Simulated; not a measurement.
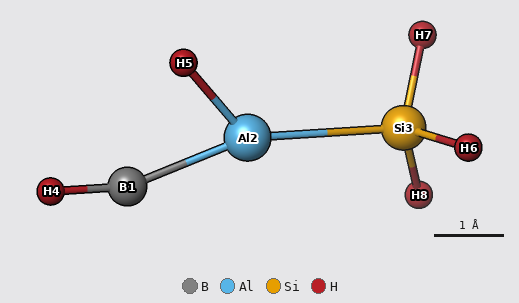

*The input geometry (ball-and-stick view, seen at a tilt; atoms are numbered from 1 in the order of the input). Sticks mark near contacts.*

Bond lengths as drawn: Al–B 1.94 Å, Al–H 1.64 Å, Al–Si 2.43 Å, B–H 1.19 Å and H–Si 1.48 Å.

## Molecular dynamics, with input and output: AlBSiH5 (part 1 of 3)

The run: molecular dynamics of AlBSiH5, multiplicity 2. Method and program: UKS BHLYP-D4/def2-SVP.

It belongs to a series of runs on one base structure; here: dynamics from the highest image of the converged band. Figures and captions count atoms from 1; the log counts them from 0 in places.

Input file
```yaml
crystal:
  periodic: [false, false, false]
  atoms:
    - { symbol: B, position_ang: [-1.959655, 0.922592, -1.386602] }
    - { symbol: Al, position_ang: [-0.383149, 0.352254, -0.418027] }
    - { symbol: Si, position_ang: [1.034753, -0.899792, 1.104865] }
    - { symbol: H, position_ang: [-2.656548, 1.525919, -2.139429] }
    - { symbol: H, position_ang: [-0.036796, 1.58777, -1.444915] }
    - { symbol: H, position_ang: [1.19213, -0.160041, 2.381066] }
    - { symbol: H, position_ang: [2.376253, -1.105171, 0.507611] }
    - { symbol: H, position_ang: [0.433001, -2.223531, 1.395431] }
magnetization:
  spin_polarized: true
  initial_magnetization: 1
basis:
  gaussian: { orbitals: def2-SVP }
hamiltonian:
  xc: { name: BHLYP }
  dispersion: d4
md:
  timestep: 0.5
  n_steps: 200
  ensemble: nve
  temperature: 100.0
  initial_velocities: maxwell_boltzmann
  seed: 11149
```

Run as:
```bash
dft run input.yaml --threads 2 --pin off --max-ram 3072MiB --backend cpu --events-out ev --progress --plain --runs-dir out
```

The program's output
```
Engine: dft, x86_64-unknown-linux-gnu
Functional definition: BHLYP
  parameter a = 0.5
  exchange = (1 - a)*b88_x + a*exact_x
  correlation = lyp_c
784 factors; integrals over basis functions are off by at most 2.9e-4 eV
mean field evaluation 1: about -15222.2983 eV, gradient 9.3e0 eV
mean field evaluation 2: about -15222.7977 eV, gradient 6.0e0 eV
mean field evaluation 4: about -15223.1304 eV, gradient 2.6e-1 eV
mean field evaluation 8: about -15223.1503 eV, gradient 1.5e-2 eV
mean field evaluation 16: about -15223.1503 eV, gradient 1.0e-4 eV
mean field -15223.15032111 eV, -559.4404556788 hartree, gradient 4.0e-5 eV, S^2 0.753368; 0 other end points of the search recorded, 0 dependent functions left out
the calculation of the forces begins
reference -15223.15050250 eV, -559.4404623450 hartree; 19, 18 occupied and 56, 57 virtual orbitals, 784 factors
md step     0: t =     0.00 fs  T =   100.0 K  F+E_penalty+E_count = -15223.34196210 eV  E_kin = 0.077556 eV  conserved = -15223.26440610 eV  (32 SCF iters)
these checks for a lower state are left out or cut short: starts, cluster_reference, orbital_swaps, neighbouring_geometries, increment
784 factors; integrals over basis functions are off by at most 2.9e-4 eV
mean field -15223.14903271 eV, -559.4404083309 hartree, gradient 2.4e-5 eV, S^2 0.753378; 0 other end points of the search recorded, 0 dependent functions left out
the calculation of the forces begins
reference -15223.14921421 eV, -559.4404150011 hartree; 19, 18 occupied and 56, 57 virtual orbitals, 784 factors
md step     1: t =     0.50 fs  T =    98.3 K  F+E_penalty+E_count = -15223.34063988 eV  E_kin = 0.076252 eV  conserved = -15223.26438802 eV  (31 SCF iters)
[... from here on the SCF iterations and repeated set-up lines of each step are left out, up to the last step ...]
md step     2: t =     1.00 fs  T =    93.7 K  F+E_penalty+E_count = -15223.33702742 eV  E_kin = 0.072680 eV  conserved = -15223.26434760 eV  (31 SCF iters)
md step     3: t =     1.50 fs  T =    87.0 K  F+E_penalty+E_count = -15223.33174749 eV  E_kin = 0.067454 eV  conserved = -15223.26429352 eV  (31 SCF iters)
md step     4: t =     2.00 fs  T =    79.2 K  F+E_penalty+E_count = -15223.32564469 eV  E_kin = 0.061408 eV  conserved = -15223.26423634 eV  (31 SCF iters)
md step     5: t =     2.50 fs  T =    71.5 K  F+E_penalty+E_count = -15223.31962411 eV  E_kin = 0.055439 eV  conserved = -15223.26418466 eV  (32 SCF iters)
md step     6: t =     3.00 fs  T =    64.9 K  F+E_penalty+E_count = -15223.31450115 eV  E_kin = 0.050354 eV  conserved = -15223.26414689 eV  (31 SCF iters)
md step     7: t =     3.50 fs  T =    60.3 K  F+E_penalty+E_count = -15223.31087442 eV  E_kin = 0.046746 eV  conserved = -15223.26412794 eV  (32 SCF iters)
md step     8: t =     4.00 fs  T =    57.9 K  F+E_penalty+E_count = -15223.30904516 eV  E_kin = 0.044915 eV  conserved = -15223.26412969 eV  (31 SCF iters)
md step     9: t =     4.50 fs  T =    57.8 K  F+E_penalty+E_count = -15223.30898606 eV  E_kin = 0.044835 eV  conserved = -15223.26415092 eV  (31 SCF iters)
md step    10: t =     5.00 fs  T =    59.5 K  F+E_penalty+E_count = -15223.31036101 eV  E_kin = 0.046173 eV  conserved = -15223.26418752 eV  (31 SCF iters)
md step    11: t =     5.50 fs  T =    62.4 K  F+E_penalty+E_count = -15223.31259146 eV  E_kin = 0.048358 eV  conserved = -15223.26423308 eV  (30 SCF iters)
md step    12: t =     6.00 fs  T =    65.3 K  F+E_penalty+E_count = -15223.31495970 eV  E_kin = 0.050680 eV  conserved = -15223.26427974 eV  (31 SCF iters)
md step    13: t =     6.50 fs  T =    67.6 K  F+E_penalty+E_count = -15223.31673459 eV  E_kin = 0.052416 eV  conserved = -15223.26431884 eV  (30 SCF iters)
md step    14: t =     7.00 fs  T =    68.3 K  F+E_penalty+E_count = -15223.31730432 eV  E_kin = 0.052960 eV  conserved = -15223.26434396 eV  (30 SCF iters)
md step    15: t =     7.50 fs  T =    67.0 K  F+E_penalty+E_count = -15223.31628883 eV  E_kin = 0.051939 eV  conserved = -15223.26434959 eV  (31 SCF iters)
md step    16: t =     8.00 fs  T =    63.5 K  F+E_penalty+E_count = -15223.31362020 eV  E_kin = 0.049286 eV  conserved = -15223.26433390 eV  (31 SCF iters)
md step    17: t =     8.50 fs  T =    58.4 K  F+E_penalty+E_count = -15223.30956780 eV  E_kin = 0.045269 eV  conserved = -15223.26429907 eV  (32 SCF iters)
md step    18: t =     9.00 fs  T =    52.2 K  F+E_penalty+E_count = -15223.30470111 eV  E_kin = 0.040450 eV  conserved = -15223.26425118 eV  (30 SCF iters)
md step    19: t =     9.50 fs  T =    45.9 K  F+E_penalty+E_count = -15223.29979120 eV  E_kin = 0.035592 eV  conserved = -15223.26419929 eV  (30 SCF iters)
md step    20: t =    10.00 fs  T =    40.6 K  F+E_penalty+E_count = -15223.29566536 eV  E_kin = 0.031511 eV  conserved = -15223.26415407 eV  (32 SCF iters)
md step    21: t =    10.50 fs  T =    37.3 K  F+E_penalty+E_count = -15223.29304124 eV  E_kin = 0.028916 eV  conserved = -15223.26412505 eV  (31 SCF iters)
md step    22: t =    11.00 fs  T =    36.4 K  F+E_penalty+E_count = -15223.29237742 eV  E_kin = 0.028259 eV  conserved = -15223.26411850 eV  (28 SCF iters)
md step    23: t =    11.50 fs  T =    38.2 K  F+E_penalty+E_count = -15223.29377669 eV  E_kin = 0.029641 eV  conserved = -15223.26413561 eV  (29 SCF iters)
md step    24: t =    12.00 fs  T =    42.3 K  F+E_penalty+E_count = -15223.29696863 eV  E_kin = 0.032797 eV  conserved = -15223.26417204 eV  (28 SCF iters)
md step    25: t =    12.50 fs  T =    47.9 K  F+E_penalty+E_count = -15223.30137741 eV  E_kin = 0.037158 eV  conserved = -15223.26421911 eV  (31 SCF iters)
md step    26: t =    13.00 fs  T =    54.1 K  F+E_penalty+E_count = -15223.30625653 eV  E_kin = 0.041990 eV  conserved = -15223.26426640 eV  (30 SCF iters)
md step    27: t =    13.50 fs  T =    60.0 K  F+E_penalty+E_count = -15223.31085235 eV  E_kin = 0.046548 eV  conserved = -15223.26430417 eV  (30 SCF iters)
md step    28: t =    14.00 fs  T =    64.8 K  F+E_penalty+E_count = -15223.31455493 eV  E_kin = 0.050229 eV  conserved = -15223.26432612 eV  (31 SCF iters)
md step    29: t =    14.50 fs  T =    67.9 K  F+E_penalty+E_count = -15223.31699958 eV  E_kin = 0.052670 eV  conserved = -15223.26432991 eV  (30 SCF iters)
md step    30: t =    15.00 fs  T =    69.4 K  F+E_penalty+E_count = -15223.31810471 eV  E_kin = 0.053787 eV  conserved = -15223.26431733 eV  (31 SCF iters)
md step    31: t =    15.50 fs  T =    69.3 K  F+E_penalty+E_count = -15223.31804760 eV  E_kin = 0.053755 eV  conserved = -15223.26429290 eV  (31 SCF iters)
md step    32: t =    16.00 fs  T =    68.3 K  F+E_penalty+E_count = -15223.31719652 eV  E_kin = 0.052934 eV  conserved = -15223.26426225 eV  (31 SCF iters)
md step    33: t =    16.50 fs  T =    66.8 K  F+E_penalty+E_count = -15223.31602331 eV  E_kin = 0.051792 eV  conserved = -15223.26423139 eV  (31 SCF iters)
md step    34: t =    17.00 fs  T =    65.5 K  F+E_penalty+E_count = -15223.31501529 eV  E_kin = 0.050811 eV  conserved = -15223.26420380 eV  (30 SCF iters)
md step    35: t =    17.50 fs  T =    65.0 K  F+E_penalty+E_count = -15223.31460798 eV  E_kin = 0.050425 eV  conserved = -15223.26418273 eV  (30 SCF iters)
md step    36: t =    18.00 fs  T =    65.7 K  F+E_penalty+E_count = -15223.31513629 eV  E_kin = 0.050967 eV  conserved = -15223.26416972 eV  (31 SCF iters)
md step    37: t =    18.50 fs  T =    67.9 K  F+E_penalty+E_count = -15223.31680840 eV  E_kin = 0.052643 eV  conserved = -15223.26416538 eV  (31 SCF iters)
md step    38: t =    19.00 fs  T =    71.6 K  F+E_penalty+E_count = -15223.31969362 eV  E_kin = 0.055524 eV  conserved = -15223.26417003 eV  (30 SCF iters)
md step    39: t =    19.50 fs  T =    76.8 K  F+E_penalty+E_count = -15223.32371726 eV  E_kin = 0.059534 eV  conserved = -15223.26418364 eV  (30 SCF iters)
md step    40: t =    20.00 fs  T =    83.1 K  F+E_penalty+E_count = -15223.32866104 eV  E_kin = 0.064455 eV  conserved = -15223.26420592 eV  (29 SCF iters)
md step    41: t =    20.50 fs  T =    90.2 K  F+E_penalty+E_count = -15223.33417125 eV  E_kin = 0.069936 eV  conserved = -15223.26423525 eV  (31 SCF iters)
md step    42: t =    21.00 fs  T =    97.4 K  F+E_penalty+E_count = -15223.33978595 eV  E_kin = 0.075518 eV  conserved = -15223.26426779 eV  (32 SCF iters)
md step    43: t =    21.50 fs  T =   104.0 K  F+E_penalty+E_count = -15223.34499316 eV  E_kin = 0.080694 eV  conserved = -15223.26429879 eV  (29 SCF iters)
md step    44: t =    22.00 fs  T =   109.6 K  F+E_penalty+E_count = -15223.34931830 eV  E_kin = 0.084998 eV  conserved = -15223.26432054 eV  (29 SCF iters)
md step    45: t =    22.50 fs  T =   113.6 K  F+E_penalty+E_count = -15223.35244000 eV  E_kin = 0.088114 eV  conserved = -15223.26432566 eV  (29 SCF iters)
md step    46: t =    23.00 fs  T =   116.0 K  F+E_penalty+E_count = -15223.35430281 eV  E_kin = 0.089994 eV  conserved = -15223.26430893 eV  (30 SCF iters)
md step    47: t =    23.50 fs  T =   117.2 K  F+E_penalty+E_count = -15223.35519453 eV  E_kin = 0.090925 eV  conserved = -15223.26426983 eV  (29 SCF iters)
md step    48: t =    24.00 fs  T =   118.0 K  F+E_penalty+E_count = -15223.35575218 eV  E_kin = 0.091539 eV  conserved = -15223.26421339 eV  (29 SCF iters)
md step    49: t =    24.50 fs  T =   119.6 K  F+E_penalty+E_count = -15223.35687970 eV  E_kin = 0.092730 eV  conserved = -15223.26414994 eV  (30 SCF iters)
md step    50: t =    25.00 fs  T =   123.1 K  F+E_penalty+E_count = -15223.35958516 eV  E_kin = 0.095492 eV  conserved = -15223.26409311 eV  (30 SCF iters)
md step    51: t =    25.50 fs  T =   129.9 K  F+E_penalty+E_count = -15223.36477265 eV  E_kin = 0.100717 eV  conserved = -15223.26405537 eV  (30 SCF iters)
md step    52: t =    26.00 fs  T =   140.5 K  F+E_penalty+E_count = -15223.37304740 eV  E_kin = 0.109002 eV  conserved = -15223.26404497 eV  (29 SCF iters)
md step    53: t =    26.50 fs  T =   155.4 K  F+E_penalty+E_count = -15223.38458741 eV  E_kin = 0.120524 eV  conserved = -15223.26406346 eV  (29 SCF iters)
md step    54: t =    27.00 fs  T =   174.1 K  F+E_penalty+E_count = -15223.39911873 eV  E_kin = 0.135013 eV  conserved = -15223.26410566 eV  (29 SCF iters)
md step    55: t =    27.50 fs  T =   195.8 K  F+E_penalty+E_count = -15223.41599674 eV  E_kin = 0.151835 eV  conserved = -15223.26416128 eV  (30 SCF iters)
md step    56: t =    28.00 fs  T =   219.4 K  F+E_penalty+E_count = -15223.43436620 eV  E_kin = 0.170148 eV  conserved = -15223.26421806 eV  (30 SCF iters, 3 dispersion substeps)
md step    57: t =    28.50 fs  T =   243.8 K  F+E_penalty+E_count = -15223.45335136 eV  E_kin = 0.189086 eV  conserved = -15223.26426532 eV  (30 SCF iters, 3 dispersion substeps)
md step    58: t =    29.00 fs  T =   268.1 K  F+E_penalty+E_count = -15223.47222593 eV  E_kin = 0.207930 eV  conserved = -15223.26429586 eV  (31 SCF iters, 3 dispersion substeps)
md step    59: t =    29.50 fs  T =   291.7 K  F+E_penalty+E_count = -15223.49052272 eV  E_kin = 0.226215 eV  conserved = -15223.26430795 eV  (29 SCF iters, 3 dispersion substeps)
md step    60: t =    30.00 fs  T =   314.3 K  F+E_penalty+E_count = -15223.50805416 eV  E_kin = 0.243749 eV  conserved = -15223.26430494 eV  (31 SCF iters, 3 dispersion substeps)
md step    61: t =    30.50 fs  T =   335.9 K  F+E_penalty+E_count = -15223.52482853 eV  E_kin = 0.260533 eV  conserved = -15223.26429513 eV  (30 SCF iters, 3 dispersion substeps)
md step    62: t =    31.00 fs  T =   356.6 K  F+E_penalty+E_count = -15223.54086309 eV  E_kin = 0.276573 eV  conserved = -15223.26429021 eV  (31 SCF iters, 3 dispersion substeps)
md step    63: t =    31.50 fs  T =   376.2 K  F+E_penalty+E_count = -15223.55602982 eV  E_kin = 0.291734 eV  conserved = -15223.26429578 eV  (30 SCF iters, 3 dispersion substeps)
md step    64: t =    32.00 fs  T =   394.7 K  F+E_penalty+E_count = -15223.57041297 eV  E_kin = 0.306103 eV  conserved = -15223.26431007 eV  (31 SCF iters, 3 dispersion substeps)
md step    65: t =    32.50 fs  T =   413.3 K  F+E_penalty+E_count = -15223.58488330 eV  E_kin = 0.320531 eV  conserved = -15223.26435236 eV  (30 SCF iters, 3 dispersion substeps)
md step    66: t =    33.00 fs  T =   432.6 K  F+E_penalty+E_count = -15223.59992572 eV  E_kin = 0.335482 eV  conserved = -15223.26444379 eV  (30 SCF iters, 3 dispersion substeps)
md step    67: t =    33.50 fs  T =   451.1 K  F+E_penalty+E_count = -15223.61442301 eV  E_kin = 0.349853 eV  conserved = -15223.26456978 eV  (32 SCF iters, 3 dispersion substeps)
md step    68: t =    34.00 fs  T =   466.4 K  F+E_penalty+E_count = -15223.62645085 eV  E_kin = 0.361748 eV  conserved = -15223.26470260 eV  (31 SCF iters, 3 dispersion substeps)
md step    69: t =    34.50 fs  T =   476.3 K  F+E_penalty+E_count = -15223.63418384 eV  E_kin = 0.369377 eV  conserved = -15223.26480653 eV  (31 SCF iters, 3 dispersion substeps)
md step    70: t =    35.00 fs  T =   479.1 K  F+E_penalty+E_count = -15223.63644432 eV  E_kin = 0.371606 eV  conserved = -15223.26483879 eV  (31 SCF iters, 3 dispersion substeps)
md step    71: t =    35.50 fs  T =   475.1 K  F+E_penalty+E_count = -15223.63325511 eV  E_kin = 0.368494 eV  conserved = -15223.26476087 eV  (32 SCF iters, 3 dispersion substeps)
md step    72: t =    36.00 fs  T =   466.5 K  F+E_penalty+E_count = -15223.62633381 eV  E_kin = 0.361773 eV  conserved = -15223.26456080 eV  (30 SCF iters, 3 dispersion substeps)
md step    73: t =    36.50 fs  T =   457.7 K  F+E_penalty+E_count = -15223.61921739 eV  E_kin = 0.354947 eV  conserved = -15223.26427038 eV  (31 SCF iters, 3 dispersion substeps)
md step    74: t =    37.00 fs  T =   454.8 K  F+E_penalty+E_count = -15223.61673408 eV  E_kin = 0.352763 eV  conserved = -15223.26397106 eV  (30 SCF iters, 3 dispersion substeps)
md step    75: t =    37.50 fs  T =   464.2 K  F+E_penalty+E_count = -15223.62376255 eV  E_kin = 0.359994 eV  conserved = -15223.26376893 eV  (30 SCF iters, 3 dispersion substeps)
md step    76: t =    38.00 fs  T =   489.8 K  F+E_penalty+E_count = -15223.64361202 eV  E_kin = 0.379865 eV  conserved = -15223.26374663 eV  (31 SCF iters, 3 dispersion substeps)
md step    77: t =    38.50 fs  T =   532.2 K  F+E_penalty+E_count = -15223.67665959 eV  E_kin = 0.412739 eV  conserved = -15223.26392089 eV  (30 SCF iters, 3 dispersion substeps)
md step    78: t =    39.00 fs  T =   587.6 K  F+E_penalty+E_count = -15223.71992268 eV  E_kin = 0.455693 eV  conserved = -15223.26422953 eV  (37 SCF iters, 3 dispersion substeps)
md step    79: t =    39.50 fs  T =   649.2 K  F+E_penalty+E_count = -15223.76802783 eV  E_kin = 0.503465 eV  conserved = -15223.26456313 eV  (35 SCF iters, 3 dispersion substeps)
md step    80: t =    40.00 fs  T =   709.7 K  F+E_penalty+E_count = -15223.81524115 eV  E_kin = 0.550416 eV  conserved = -15223.26482507 eV  (35 SCF iters, 3 dispersion substeps)
md step    81: t =    40.50 fs  T =   763.7 K  F+E_penalty+E_count = -15223.85723602 eV  E_kin = 0.592265 eV  conserved = -15223.26497139 eV  (35 SCF iters, 3 dispersion substeps)
md step    82: t =    41.00 fs  T =   808.0 K  F+E_penalty+E_count = -15223.89169764 eV  E_kin = 0.626691 eV  conserved = -15223.26500669 eV  (35 SCF iters, 3 dispersion substeps)
md step    83: t =    41.50 fs  T =   842.1 K  F+E_penalty+E_count = -15223.91808197 eV  E_kin = 0.653123 eV  conserved = -15223.26495933 eV  (36 SCF iters, 3 dispersion substeps)
md step    84: t =    42.00 fs  T =   866.8 K  F+E_penalty+E_count = -15223.93711558 eV  E_kin = 0.672255 eV  conserved = -15223.26486085 eV  (31 SCF iters, 3 dispersion substeps)
md step    85: t =    42.50 fs  T =   884.0 K  F+E_penalty+E_count = -15223.95031692 eV  E_kin = 0.685580 eV  conserved = -15223.26473651 eV  (35 SCF iters, 3 dispersion substeps)
md step    86: t =    43.00 fs  T =   896.1 K  F+E_penalty+E_count = -15223.95961963 eV  E_kin = 0.695016 eV  conserved = -15223.26460332 eV  (35 SCF iters, 3 dispersion substeps)
md step    87: t =    43.50 fs  T =   906.0 K  F+E_penalty+E_count = -15223.96710344 eV  E_kin = 0.702631 eV  conserved = -15223.26447233 eV  (35 SCF iters, 3 dispersion substeps)
md step    88: t =    44.00 fs  T =   916.1 K  F+E_penalty+E_count = -15223.97481317 eV  E_kin = 0.710461 eV  conserved = -15223.26435192 eV  (35 SCF iters, 3 dispersion substeps)
md step    89: t =    44.50 fs  T =   928.9 K  F+E_penalty+E_count = -15223.98464019 eV  E_kin = 0.720390 eV  conserved = -15223.26424998 eV  (35 SCF iters, 3 dispersion substeps)
md step    90: t =    45.00 fs  T =   946.5 K  F+E_penalty+E_count = -15223.99822840 eV  E_kin = 0.734052 eV  conserved = -15223.26417653 eV  (35 SCF iters, 3 dispersion substeps)
md step    91: t =    45.50 fs  T =   970.5 K  F+E_penalty+E_count = -15224.01684772 eV  E_kin = 0.752703 eV  conserved = -15223.26414516 eV  (35 SCF iters, 3 dispersion substeps)
md step    92: t =    46.00 fs  T =  1001.9 K  F+E_penalty+E_count = -15224.04118990 eV  E_kin = 0.777018 eV  conserved = -15223.26417149 eV  (36 SCF iters, 3 dispersion substeps)
md step    93: t =    46.50 fs  T =  1040.3 K  F+E_penalty+E_count = -15224.07109207 eV  E_kin = 0.806818 eV  conserved = -15223.26427397 eV  (35 SCF iters, 3 dispersion substeps)
md step    94: t =    47.00 fs  T =  1084.1 K  F+E_penalty+E_count = -15224.10523479 eV  E_kin = 0.840768 eV  conserved = -15223.26446635 eV  (36 SCF iters, 3 dispersion substeps)
md step    95: t =    47.50 fs  T =  1129.7 K  F+E_penalty+E_count = -15224.14093134 eV  E_kin = 0.876179 eV  conserved = -15223.26475267 eV  (35 SCF iters, 3 dispersion substeps)
md step    96: t =    48.00 fs  T =  1172.1 K  F+E_penalty+E_count = -15224.17412880 eV  E_kin = 0.909016 eV  conserved = -15223.26511301 eV  (35 SCF iters, 3 dispersion substeps)
md step    97: t =    48.50 fs  T =  1204.7 K  F+E_penalty+E_count = -15224.19979130 eV  E_kin = 0.934302 eV  conserved = -15223.26548962 eV  (35 SCF iters, 3 dispersion substeps)
md step    98: t =    49.00 fs  T =  1221.2 K  F+E_penalty+E_count = -15224.21285473 eV  E_kin = 0.947079 eV  conserved = -15223.26577593 eV  (37 SCF iters, 3 dispersion substeps)
md step    99: t =    49.50 fs  T =  1217.2 K  F+E_penalty+E_count = -15224.20986605 eV  E_kin = 0.944038 eV  conserved = -15223.26582854 eV  (37 SCF iters, 3 dispersion substeps)
md step   100: t =    50.00 fs  T =  1193.4 K  F+E_penalty+E_count = -15224.19106453 eV  E_kin = 0.925536 eV  conserved = -15223.26552857 eV  (36 SCF iters, 3 dispersion substeps)
md step   101: t =    50.50 fs  T =  1156.7 K  F+E_penalty+E_count = -15224.16198469 eV  E_kin = 0.897104 eV  conserved = -15223.26488105 eV  (35 SCF iters, 3 dispersion substeps)
md step   102: t =    51.00 fs  T =  1120.5 K  F+E_penalty+E_count = -15224.13310266 eV  E_kin = 0.868998 eV  conserved = -15223.26410435 eV  (42 SCF iters, 3 dispersion substeps)
md step   103: t =    51.50 fs  T =  1099.6 K  F+E_penalty+E_count = -15224.11639885 eV  E_kin = 0.852817 eV  conserved = -15223.26358162 eV  (36 SCF iters, 3 dispersion substeps)
md step   104: t =    52.00 fs  T =  1103.8 K  F+E_penalty+E_count = -15224.11969803 eV  E_kin = 0.856065 eV  conserved = -15223.26363351 eV  (36 SCF iters, 3 dispersion substeps)
md step   105: t =    52.50 fs  T =  1131.8 K  F+E_penalty+E_count = -15224.14208211 eV  E_kin = 0.877811 eV  conserved = -15223.26427143 eV  (38 SCF iters, 3 dispersion substeps)
md step   106: t =    53.00 fs  T =  1171.6 K  F+E_penalty+E_count = -15224.17380593 eV  E_kin = 0.908628 eV  conserved = -15223.26517785 eV  (39 SCF iters, 3 dispersion substeps)
```

The BHLYP-D4/def2-SVP dynamics run behind this (8 atoms in its input) took 5.5 min on 2 threads of Intel Xeon Platinum 8488C (Sapphire Rapids), with a peak memory of 0.2 GiB. The host was shared with other jobs. The program was a development build.
